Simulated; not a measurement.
**K2Sr: one candidate structure**

Aim: relax K2Sr from this start, MoSi2 (C11b) type (I4/mmm, No. 139), and see where it ends.

Method: DFT PBE, scalar-relativistic, plane waves, PAW.

### 1 Starting point

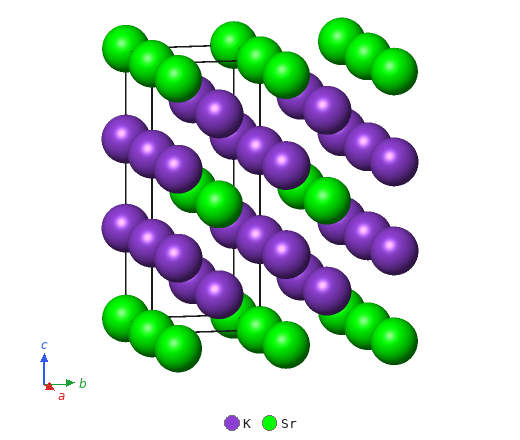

Start, viewed slightly off an axis; potassium purple, strontium green. 2×2×1 cells are drawn. Atoms on the faces are drawn again on the opposite ones. The cell drawn here is the conventional one.

As a file:

```xyz
3
Lattice="-2.1833 2.1833 5.3558 2.1833 -2.1833 5.3558 2.1833 2.1833 -5.3558" Properties=species:S:1:pos:R:3 pbc="T T T"
K     0.0000    0.0000    7.1233
K     0.0000    0.0000    3.5884
Sr    0.0000    0.0000    0.0000
```

This is candidate A: MoSi2 (C11b) type (I4/mmm, No. 139).

### 2 Quick check of gap, pressure and forces (candidate A)

Input file input.yaml:

```yaml
crystal:
  lattice:
    - [-2.1832756033, 2.1832756033, 5.3558479644]
    - [2.1832756033, -2.1832756033, 5.3558479644]
    - [2.1832756033, 2.1832756033, -5.3558479644]
  atoms:
    - { symbol: K, position: [0.665, 0.665, 0.0] }
    - { symbol: K, position: [0.335, 0.335, 0.0] }
    - { symbol: Sr, position: [0.0, 0.0, 0.0] }
basis:
  ecutwfc: 420
kpoints:
  mp_grid: { grid: [6, 6, 6] }
hamiltonian:
  xc: pbe
scf:
  occupations: { method: gaussian, width: 0.1 }
  lower_state_search: "off"
output:
  forces: true
  stress: true
  eigenvalues: true
```

On the command line:

```bash
dft run input.yaml --threads 1 --pin off --max-ram 2560MiB --backend cpu --events-out ev --progress --plain --runs-dir out
```

Output, cut to the lines that bear on the results:

```text
[...]
SCF converged after 7 iterations
Free energy (F): -6617.176893 eV
[...]
E sigma→0 (E₀):  -6617.168912 eV
Entropy (-TS):   -0.015962 eV (-5.321 meV/atom)
Fermi energy:    7.283612 eV
[...]
--- Forces (eV/Å), atoms counted from 1 ---
  atom   1  K     -0.00000000    -0.00000000     0.17782808
  atom   2  K      0.00000000     0.00000000    -0.17782808
  atom   3  Sr     0.00000000    -0.00000000    -0.00000000
[...]
--- Stress (GPa, compression-positive) ---
       10.488526       0.000000       0.000000
        0.000000      10.488526      -0.000000
        0.000000      -0.000000      12.487649
  P = ⅓ Tr σ = 11.1549 GPa (111.549 kbar)
--- Band table (eV; the first three rows and the last of 30) ---
  k-point 0: bands = ["-29.1519", "-24.3994", "-24.2940", "-11.3323", "-11.1461", "-11.1461", "-8.1873", "-7.9777", "-7.9777", "-7.7486", "-7.7309", "-7.7309", "3.7990", "7.4883", "7.9058", "8.5922", "8.9101", "10.0003"]
[...]
```

Run time: 2.7 s. Hardware: 1 thread of Arm Neoverse V2, shared host; peak memory 0.34 GiB.

The probe gives pressure 11.2 GPa, largest force 0.18 eV/Å, gap on this mesh none (metal). Stress or forces are large, so a loose relaxation on a coarse mesh comes first.

### 3 A loose first relaxation (candidate A)

input.yaml, as its differences from that of step 2:

```diff
@@ -22 +22,6 @@
   eigenvalues: true
+relax:
+  adjacent_minimum: "off"
+  f_tol: 0.04
+  max_steps: 70
+  cell: { stress_tol: 0.4 }
```

On the command line:

```bash
dft run input.yaml --threads 1 --pin off --max-ram 2560MiB --backend cpu --events-out ev --progress --plain --runs-dir out
```

Output:

```text
Warning: RAYON_NUM_THREADS=1 ignored (pool sized by the plan → 1); use --threads N
basis.fft_grid_basis auto: the FFT boxes are laid along the combinations [[1, 0, 1], [0, 1, 1], [0, 0, 1]] of the cell's own vectors, 4.367, 4.367 and 6.182 Å long. The dense box has 30×30×45 points. Along the cell's own vectors, as sized, it would have 45×45×45, 2.25 times as many. Of the 16 symmetry operations that the crystal satisfies within crystal.symmetry.tolerance (time reversal apart; of a slab, those that keep its plane) the dense box along the cell's own vectors carries 16, and the one as laid loses 12 of those. basis.fft_grid_basis: typed keeps the cell's own vectors: state it where this run's energies or levels are differenced outside the engine with another run's, or held beside a run that keeps those vectors.
Engine: dft, aarch64-unknown-linux-gnu
Pseudopotentials: kind: paw
Pseudopotential: K, paw, valence charge 9, recommended cutoff 420 eV (normal), K.paw
Pseudopotential: Sr, paw, valence charge 10, recommended cutoff 420 eV (normal), Sr.paw
Functional definition: PBE
  parameter kappa = 0.804
  parameter beta = 0.06672455060314922
  exchange = pbe_x(kappa = kappa, mu = beta*pi^2/3)
  correlation = pbe_c(beta = beta)
Crystal: 3 atoms, lattice volume = 102.119 Å³
Basis set: ecut = 420 eV, 2065 PW (Γ), FFT grids on a1+a3, a2+a3, a3, exchange–correlation on 60×60×90 points (8 copies of the dense FFT grid, shifted against one another)
Bands: 18, of which v1, the nominal top of the filled ones, is band 14 counted from 1 (13 counted from 0)
Symmetry: 16 space group operations
Space group: I4/mmm (ITA 139), of the structure as read, at distance tolerance 4.7e-5 Å
k-points: 30 of 216
Non-local potential: K, projectors of the file, l = 0: 3, l = 1: 2, l = 2: 2
Non-local potential: Sr, projectors of the file, l = 0: 3, l = 1: 2, l = 2: 2
PAW form: soft (Blöchl's): semilocal exchange-correlation on the pseudo side does not see the compensation charge
PAW one-centre angular grid: K, 110 points (default); XC on 64 Gauss nodes
PAW one-centre angular grid: Sr, 110 points (default); XC on 64 Gauss nodes
Initial density: superposition of atomic densities (neutral atoms: chi_scale 0, normalization atom), corrected by the library's trained network
Initial wavefunctions: pseudopotential atomic-orbital guess
Functional: x = pbe(κ = 0.804, μ = 0.2195149727645171), c = pbe(β = 0.06672455060314922)
SCF iter   1: F=—  HF=-6617.176500 eV  |F-HF|=—  |Δ(HF+E_count)|=         —  Δρ=1.43e-3  dr2=2.92e-3  ethr=1.77e-3  ⟨swp⟩=7.3  Hψ=3153  notcnv=0
preconditioner: auto → Kerker (q_TF=auto, 2.199 Å⁻¹)  [metal: Δε(μ)=0.062 eV  Ē_g=2.132 eV  σ=0.100 eV  W_gap=0.31  n_scr=14 (ndim 8)  ℏωp=7.3 eV  f_vac=0.000  D(μ)=3.22/eV (n_scr^D=32)]
SCF iter   2: F=—  HF=-6617.176588 eV  |F-HF|=—  |Δ(HF+E_count)|=   8.84e-5  Δρ=9.02e-4  dr2=1.09e-3  ethr=1.04e-5  ⟨swp⟩=2.5  Hψ=1204  notcnv=0  defer=1
SCF iter   3: F=—  HF=-6617.176886 eV  |F-HF|=—  |Δ(HF+E_count)|=   2.97e-4  Δρ=2.58e-4  dr2=1.37e-4  ethr=3.90e-6  ⟨swp⟩=2.0  Hψ=600  notcnv=0  defer=1
SCF iter   4: F=—  HF=-6617.176887 eV  |F-HF|=—  |Δ(HF+E_count)|=   1.35e-6  Δρ=1.39e-4  dr2=2.70e-5  ethr=4.90e-7  ⟨swp⟩=1.9  Hψ=587  notcnv=0  defer=1
SCF iter   5: F=—  HF=-6617.176893 eV  |F-HF|=—  |Δ(HF+E_count)|=   6.23e-6  Δρ=2.76e-5  dr2=1.27e-6  ethr=9.63e-8  ⟨swp⟩=2.0  Hψ=600  notcnv=0  defer=1
SCF iter   6: F=—  HF=-6617.176893 eV  |F-HF|=—  |Δ(HF+E_count)|=   1.73e-7  Δρ=9.47e-6  dr2=1.49e-7  ethr=4.54e-9  ⟨swp⟩=3.0  Hψ=948  notcnv=0  defer=1
SCF iter   7: F=-6617.176893 eV  HF=-6617.176893 eV  |F-HF|=7.34e-10  |Δ(HF+E_count)|=   4.70e-9  Δρ=3.08e-6  dr2=1.02e-8  ethr=3.57e-10  ⟨swp⟩=6.3  Hψ=2502  notcnv=0
SCF 1 converged in 7 iterations: F = -6617.176893 eV  dr2 = 1.02e-8
relax step   1: F+E_penalty+E_count = -6617.17689309 eV  Δ(F+E_penalty+E_count) = +0.000e0 eV  max|allowed force component| = 1.778e-1 eV/Å  Δτ_max = 0.0000 Å  P = +11.155 GPa  Ω = 102.119 Å³  (7 SCF iters, dr2 threshold 1.00e-7 eV, accepted)
Crystal: 3 atoms, lattice volume = 116.019 Å³
Basis set: ecut = 420 eV, 2275 PW (Γ), FFT grids on a1+a3, a2+a3, a3, exchange–correlation on 60×60×90 points (8 copies of the dense FFT grid, shifted against one another)
Initial density: handed on by an earlier stage of this run
Initial wavefunctions: those handed on with the density
iter 1 solved again at ethr=1.63e-4 eV; its pass at ethr=3.10e-3 eV (dr2=4.56e-2 eV) is discarded
SCF iter   1: F=—  HF=-6618.000023 eV  |F-HF|=—  |Δ(HF+E_count)|=         —  Δρ=3.39e-3  dr2=4.53e-2  ethr=1.63e-4  ⟨swp⟩=1.0  Hψ=3450  notcnv=0
preconditioner: auto → Kerker (q_TF=auto, 2.153 Å⁻¹)  [metal: Δε(μ)=0.038 eV  Ē_g=2.164 eV  σ=0.100 eV  W_gap=0.21  n_scr=14 (ndim 8)  ℏωp=6.9 eV  f_vac=0.000  D(μ)=3.77/eV (n_scr^D=32)]
SCF iter   2: F=—  HF=-6617.993051 eV  |F-HF|=—  |Δ(HF+E_count)|=   6.97e-3  Δρ=2.27e-3  dr2=2.22e-2  ethr=1.62e-4  ⟨swp⟩=1.1  Hψ=543  notcnv=0
SCF iter   3: F=—  HF=-6617.986694 eV  |F-HF|=—  |Δ(HF+E_count)|=   6.36e-3  Δρ=5.11e-4  dr2=6.99e-4  ethr=7.94e-5  ⟨swp⟩=2.0  Hψ=608  notcnv=0
SCF iter   4: F=—  HF=-6617.986568 eV  |F-HF|=—  |Δ(HF+E_count)|=   1.26e-4  Δρ=1.56e-4  dr2=6.69e-5  ethr=2.50e-6  ⟨swp⟩=2.2  Hψ=671  notcnv=0
SCF iter   5: F=—  HF=-6617.986568 eV  |F-HF|=—  |Δ(HF+E_count)|=   4.72e-8  Δρ=3.48e-5  dr2=2.18e-6  ethr=2.39e-7  ⟨swp⟩=3.0  Hψ=986  notcnv=0
SCF iter   6: F=-6617.986567 eV  HF=-6617.986567 eV  |F-HF|=6.83e-8  |Δ(HF+E_count)|=   3.45e-7  Δρ=7.20e-6  dr2=1.61e-7  ethr=1.07e-9  ⟨swp⟩=8.5  Hψ=3193  notcnv=0
SCF 2 converged in 6 iterations: F = -6617.986567 eV  dr2 = 1.61e-7
relax step   2: F+E_penalty+E_count = -6617.98656714 eV  Δ(F+E_penalty+E_count) = -8.097e-1 eV  max|allowed force component| = 1.234e-1 eV/Å  Δτ_max = 0.0193 Å  P = +7.497 GPa  Ω = 116.019 Å³  energy of the carried Pulay correction = -3.277e-4 eV  (6 SCF iters, dr2 threshold 3.00e-7 eV, accepted)
Crystal: 3 atoms, lattice volume = 129.822 Å³
Basis set: ecut = 420 eV, 2531 PW (Γ), FFT grids on a1+a3, a2+a3, a3, exchange–correlation on 60×60×90 points (8 copies of the dense FFT grid, shifted against one another)
iter 1 solved again at ethr=8.79e-5 eV; its pass at ethr=3.10e-3 eV (dr2=2.46e-2 eV) is discarded
SCF iter   1: F=—  HF=-6618.547088 eV  |F-HF|=—  |Δ(HF+E_count)|=         —  Δρ=2.34e-3  dr2=2.42e-2  ethr=8.79e-5  ⟨swp⟩=1.1  Hψ=3459  notcnv=0
preconditioner: auto → Kerker (q_TF=auto, 2.113 Å⁻¹)  [metal: Δε(μ)=0.054 eV  Ē_g=2.135 eV  σ=0.100 eV  W_gap=0.29  n_scr=22 (ndim 8)  ℏωp=6.5 eV  f_vac=0.000  D(μ)=4.15/eV (n_scr^D=32)]
SCF iter   2: F=—  HF=-6618.543845 eV  |F-HF|=—  |Δ(HF+E_count)|=   3.24e-3  Δρ=1.60e-3  dr2=1.23e-2  ethr=8.63e-5  ⟨swp⟩=1.0  Hψ=540  notcnv=0
SCF iter   3: F=—  HF=-6618.540610 eV  |F-HF|=—  |Δ(HF+E_count)|=   3.24e-3  Δρ=4.12e-4  dr2=6.38e-4  ethr=4.40e-5  ⟨swp⟩=2.0  Hψ=604  notcnv=0
SCF iter   4: F=—  HF=-6618.540493 eV  |F-HF|=—  |Δ(HF+E_count)|=   1.16e-4  Δρ=1.19e-4  dr2=4.26e-5  ethr=2.28e-6  ⟨swp⟩=2.8  Hψ=790  notcnv=0
SCF iter   5: F=—  HF=-6618.540458 eV  |F-HF|=—  |Δ(HF+E_count)|=   3.56e-5  Δρ=3.12e-5  dr2=1.96e-6  ethr=1.52e-7  ⟨swp⟩=3.0  Hψ=976  notcnv=0
SCF iter   6: F=-6618.540457 eV  HF=-6618.540458 eV  |F-HF|=6.49e-8  |Δ(HF+E_count)|=   3.50e-7  Δρ=8.48e-6  dr2=1.59e-7  ethr=1.07e-9  ⟨swp⟩=7.8  Hψ=2891  notcnv=0
SCF 3 converged in 6 iterations: F = -6618.540457 eV  dr2 = 1.59e-7
relax step   3: F+E_penalty+E_count = -6618.54045746 eV  Δ(F+E_penalty+E_count) = -5.539e-1 eV  max|allowed force component| = 7.254e-2 eV/Å  Δτ_max = 0.0194 Å  P = +5.097 GPa  Ω = 129.822 Å³  energy of the carried Pulay correction = -6.145e-4 eV  (6 SCF iters, dr2 threshold 3.00e-7 eV, accepted)
[... from here on, the SCF cycles and remarks between the steps are left out ...]
relax step   4: F+E_penalty+E_count = -6618.91231911 eV  Δ(F+E_penalty+E_count) = -3.719e-1 eV  max|allowed force component| = 2.471e-2 eV/Å  Δτ_max = 0.0141 Å  P = +3.255 GPa  Ω = 143.646 Å³  energy of the carried Pulay correction = -8.701e-4 eV  (6 SCF iters, dr2 threshold 3.00e-7 eV, accepted)
relax step   5: F+E_penalty+E_count = -6619.14593459 eV  Δ(F+E_penalty+E_count) = -2.336e-1 eV  max|allowed force component| = 6.864e-3 eV/Å  Δτ_max = 0.0035 Å  P = +1.865 GPa  Ω = 157.632 Å³  energy of the carried Pulay correction = -1.102e-3 eV  (6 SCF iters, dr2 threshold 3.00e-7 eV, accepted)
relax step   6: F+E_penalty+E_count = -6619.26897446 eV  Δ(F+E_penalty+E_count) = -1.230e-1 eV  max|allowed force component| = 1.785e-4 eV/Å  Δτ_max = 0.0009 Å  P = +0.772 GPa  Ω = 171.593 Å³  energy of the carried Pulay correction = -1.310e-3 eV  (6 SCF iters, dr2 threshold 3.00e-7 eV, accepted)
relax step   7: F+E_penalty+E_count = -6619.30013606 eV  Δ(F+E_penalty+E_count) = -3.116e-2 eV  max|allowed force component| = 1.050e-3 eV/Å  Δτ_max = 0.0039 Å  P = -0.012 GPa  Ω = 183.093 Å³  energy of the carried Pulay correction = -1.467e-3 eV  (6 SCF iters, dr2 threshold 3.00e-7 eV, accepted)
relax step   8: F+E_penalty+E_count = -6619.37237286 eV  Δ(F+E_penalty+E_count) = -7.224e-2 eV  max|allowed force component| = 4.150e-4 eV/Å  Δτ_max = 0.0000 Å  P = +0.541 GPa  Ω = 183.093 Å³  stress off target by 9.94e-1 GPa  SCF on the basis re-selected at this cell (its energy is not comparable with the rows above)  (7 SCF iters)
relax step   9: F+E_penalty+E_count = -6619.40251324 eV  Δ(F+E_penalty+E_count) = -3.014e-2 eV  max|allowed force component| = 1.209e-3 eV/Å  Δτ_max = 0.0046 Å  P = +0.206 GPa  Ω = 191.876 Å³  energy of the carried Pulay correction = -7.277e-5 eV  (5 SCF iters, dr2 threshold 3.00e-7 eV, accepted)
relax step  10: F+E_penalty+E_count = -6619.42307696 eV  Δ(F+E_penalty+E_count) = -2.056e-2 eV  max|allowed force component| = 2.656e-3 eV/Å  Δτ_max = 0.0017 Å  P = +0.028 GPa  Ω = 196.822 Å³  energy of the carried Pulay correction = -1.261e-4 eV  (4 SCF iters, dr2 threshold 3.00e-7 eV, accepted)
relax step  11: F+E_penalty+E_count = -6619.43566337 eV  Δ(F+E_penalty+E_count) = -1.259e-2 eV  max|allowed force component| = 5.318e-3 eV/Å  Δτ_max = 0.0029 Å  P = -0.062 GPa  Ω = 199.075 Å³  energy of the carried Pulay correction = -1.548e-4 eV  (7 SCF iters, accepted)
relax step  12: F+E_penalty+E_count = -6619.44377147 eV  Δ(F+E_penalty+E_count) = -8.108e-3 eV  max|allowed force component| = 1.444e-3 eV/Å  Δτ_max = 0.0105 Å  P = -0.073 GPa  Ω = 198.968 Å³  energy of the carried Pulay correction = -1.563e-4 eV  (7 SCF iters, accepted)
relax step  13: F+E_penalty+E_count = -6619.45174500 eV  Δ(F+E_penalty+E_count) = -7.974e-3 eV  max|allowed force component| = 6.046e-3 eV/Å  Δτ_max = 0.0011 Å  P = -0.041 GPa  Ω = 197.109 Å³  energy of the carried Pulay correction = -1.377e-4 eV  (7 SCF iters, accepted)
Basis set: ecut = 420 eV, 3855 PW (Γ), FFT grids on a1+a3, a2+a3, a3, exchange–correlation on 72×72×120 points (8 copies of the dense FFT grid, shifted against one another)
iter 1 solved again at ethr=1.04e-6 eV; its pass at ethr=3.10e-3 eV (dr2=2.92e-4 eV) is discarded
SCF iter   1: F=—  HF=-6619.453554 eV  |F-HF|=—  |Δ(HF+E_count)|=         —  Δρ=1.13e-4  dr2=4.09e-6  ethr=1.04e-6  ⟨swp⟩=3.1  Hψ=4968  notcnv=0
preconditioner: auto → Kerker (q_TF=auto, 1.971 Å⁻¹)  [metal: Δε(μ)=0.023 eV  Ē_g=2.001 eV  σ=0.100 eV  W_gap=0.13  n_scr=32 (ndim 8)  ℏωp=5.3 eV  f_vac=0.000  D(μ)=3.50/eV (n_scr^D=20)]
SCF iter   2: F=—  HF=-6619.453564 eV  |F-HF|=—  |Δ(HF+E_count)|=   9.86e-6  Δρ=5.77e-5  dr2=9.93e-7  ethr=1.46e-8  ⟨swp⟩=2.2  Hψ=928  notcnv=0
SCF iter   3: F=—  HF=-6619.453632 eV  |F-HF|=—  |Δ(HF+E_count)|=   6.77e-5  Δρ=3.90e-6  dr2=1.41e-8  ethr=3.55e-9  ⟨swp⟩=2.0  Hψ=922  notcnv=0
SCF iter   4: F=-6619.453632 eV  HF=-6619.453632 eV  |F-HF|=2.00e-10  |Δ(HF+E_count)|=   7.28e-9  Δρ=6.26e-7  dr2=1.51e-9  ethr=6.86e-12  ⟨swp⟩=7.8  Hψ=2795  notcnv=0
SCF 14 converged in 4 iterations: F = -6619.453632 eV  dr2 = 1.51e-9
relax step  14: F+E_penalty+E_count = -6619.45363164 eV  Δ(F+E_penalty+E_count) = -1.887e-3 eV  max|allowed force component| = 6.205e-3 eV/Å  Δτ_max = 0.0000 Å  P = -0.024 GPa  Ω = 197.109 Å³  stress off target by 1.31e-1 GPa  SCF on the basis re-selected at this cell (its energy is not comparable with the rows above)  (4 SCF iters)
basis re-selected at this cell: Δ(F+E_penalty+E_count) = -1.887e-3 eV, ΔP = +0.017 GPa vs the last step (what re-selecting the basis moved, of the pressure what is left beyond the Pulay correction that the steps carried, after the strain that the cell walked since its last selection, with what the two solves' SCF thresholds leave and, on support functions, any second-order correction that the steps lacked; it is no measure of the basis error at this ecutwfc). The dense FFT grid was sized anew with the basis: this SCF ran on 36×36×60 points, the steps before it on 36×36×54, so part of this shift can come from that change (see relax.cell in the input reference). This SCF's stress stands 1.31e-1 GPa from its target on what of the cell is left free (relax.cell.stress_tol is 4.00e-1 GPa) and its largest allowed force component is 6.21e-3 eV/Å (relax.f_tol is 4.00e-2 eV/Å): within both
SCF converged after 4 iterations
Free energy (F): -6619.453632 eV
Harris-Foulkes:  -6619.453632 eV  (|F-HF|=2.00e-10)
Internal energy: -6619.436112 eV  (E = F + TS)
E sigma→0 (E₀):  -6619.444872 eV
Entropy (-TS):   -0.017520 eV (-5.840 meV/atom)
Fermi energy:    2.801520 eV
--- Per-component energies (eV) ---
  E_band       = -427.733131
  E_kinetic    = 744.609431
  E_local      = -2277.653921  (includes V_loc(G=0)·N_el)
  E_nonlocal   = 229.122556
  E_hartree    = 729.714542
  E_xc         = -438.187037
  E_vxc        = -484.571655  (∫ρ·V_xc dr)
  E_paw        = -4258.502639  (= ΣΔE_a)
  E_vpaw       = -98.668204  (= ΣTr[D̂ρ^β])
  E_aug_tail   = -0.000008  (compensation charges beyond the density's cutoff)
  E_ewald      = -1348.539035
  E_smearing   = -0.017520  (= −TS)
  E_closure    = 0.000000  (closes the sum)
  Σ components = -6619.453632   (vs F -6619.453632, Δ=0.00e0)
--- Forces (eV/Å), atoms counted from 1 ---
  atom   1  K      0.00000000     0.00000000    -0.00620529
  atom   2  K      0.00000000     0.00000000     0.00620529
  atom   3  Sr     0.00000000     0.00000000     0.00000000
  max |Σ_I F_I| component: 3.47e-18 eV/Å
--- Stress (GPa, compression-positive) ---
       -0.101549       0.000000       0.000000
        0.000000      -0.101549      -0.000000
       -0.000000      -0.000000       0.131294
  P = ⅓ Tr σ = -0.0239 GPa (-0.239 kbar)
--- Band table (eV; the first three rows and the last of 30) ---
  k-point 0: bands = ["-34.6216", "-29.0206", "-29.0136", "-16.5858", "-16.5493", "-16.5493", "-12.5309", "-12.5201", "-12.5201", "-12.4844", "-12.4844", "-12.4827", "0.0178", "2.3505", "2.5596", "3.5930", "5.0335", "5.0335"]
  k-point 1: bands = ["-34.6214", "-29.0194", "-29.0141", "-16.5849", "-16.5541", "-16.5540", "-12.5329", "-12.5274", "-12.5226", "-12.4922", "-12.4877", "-12.4791", "0.4250", "2.6994", "2.7981", "3.5431", "4.2464", "4.5383"]
  k-point 2: bands = ["-34.6208", "-29.0170", "-29.0152", "-16.5830", "-16.5635", "-16.5633", "-12.5426", "-12.5420", "-12.5172", "-12.5014", "-12.4943", "-12.4822", "1.5376", "3.3333", "3.3549", "3.5077", "3.6841", "3.7923"]
  k-point 29: bands = ["-34.6216", "-29.0205", "-29.0137", "-16.5857", "-16.5493", "-16.5493", "-12.5268", "-12.5202", "-12.5202", "-12.4870", "-12.4843", "-12.4843", "0.3979", "1.0876", "3.4612", "3.5071", "5.0141", "5.0141"]
--- Relaxed structure (12 steps of the walk, 12 accepted, 2 SCFs on fresh bases) ---
  F+E_penalty+E_count = -6619.45363164 eV   max|allowed force component| = 6.205e-3 eV/Å   (the final SCF, on the basis selected at the relaxed cell)
  cell:  # Å, volume = 197.1094 Å³
    - [-2.4586550077595737, 2.4586550077595737, 8.151774705607828]
    - [2.4586550077595737, -2.4586550077595737, 8.151774705607828]
    - [2.4586550077595737, 2.4586550077595737, -8.151774705607828]
  atoms:
    - { symbol: K, position: [0.6686023550414915, 0.6686023550414915, -1.949978641393504e-36] }
    - { symbol: K, position: [0.3313976449585087, 0.3313976449585087, 6.336274651875796e-36] }
    - { symbol: Sr, position: [4.7234445151324444e-20, 4.723444515132443e-20, 4.379056575467179e-36] }
```

Wall time 54 s (1 thread of Arm Neoverse V2, shared host); peak memory 0.42 GiB.

Relaxation path:

| step | E - E(step 1) (eV/cell) | largest force component (eV/Å) | pressure (GPa) | volume (Å³) |
| --- | --- | --- | --- | --- |
| 1 | 0.0000 | 0.1778 | 11.15 | 102.12 |
| 2 | -0.8097 | 0.1234 | 7.50 | 116.02 |
| 3 | -1.3636 | 0.0725 | 5.10 | 129.82 |
| 4 | -1.7354 | 0.0247 | 3.26 | 143.65 |
| 5 | -1.9690 | 0.0069 | 1.87 | 157.63 |
| 6 | -2.0921 | 0.0002 | 0.77 | 171.59 |
| 7 | -2.1232 | 0.0010 | -0.01 | 183.09 |
| 8 | -2.1955 | 0.0004 | 0.54 | 183.09 |
| 9 | -2.2256 | 0.0012 | 0.21 | 191.88 |
| 10 | -2.2462 | 0.0027 | 0.03 | 196.82 |
| 11 | -2.2588 | 0.0053 | -0.06 | 199.07 |
| 12 | -2.2669 | 0.0014 | -0.07 | 198.97 |
| 13 | -2.2749 | 0.0060 | -0.04 | 197.11 |
| 14 | -2.2767 | 0.0062 | -0.02 | 197.11 |

Step 1 is the start. Steps 8, 14 each repeat the geometry before them on a plane-wave basis chosen anew, so the energy can jump there without any move.

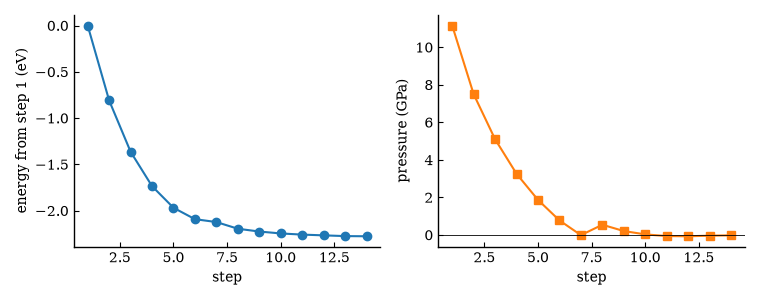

Energy and pressure along the relaxation.

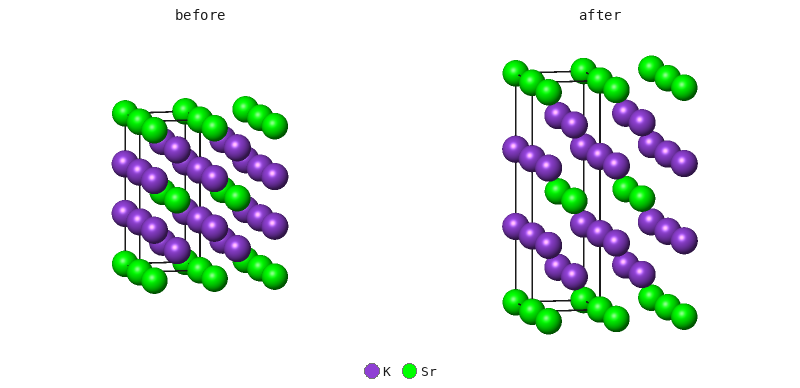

Before and after, at one scale.

Lengths and angles in the start's conventional setting:

|  | before | after | change |
| --- | --- | --- | --- |
| a (Å) | 4.367 | 4.917 | +12.6 % |
| b (Å) | 4.367 | 4.917 | +12.6 % |
| c (Å) | 10.712 | 16.304 | +52.2 % |
| volume (Å³/atom) | 34.04 | 65.70 | +93.0 % |
| shortest distance (Å) | 3.535 | 4.374 | +23.7 % |
| space group (0.01 Å) | I4/mmm | I4/mmm | same |

Forces and stress were held to the start's 16 operations: a distortion of lower symmetry was not tested.

(Part 1 of 3 ends here.)
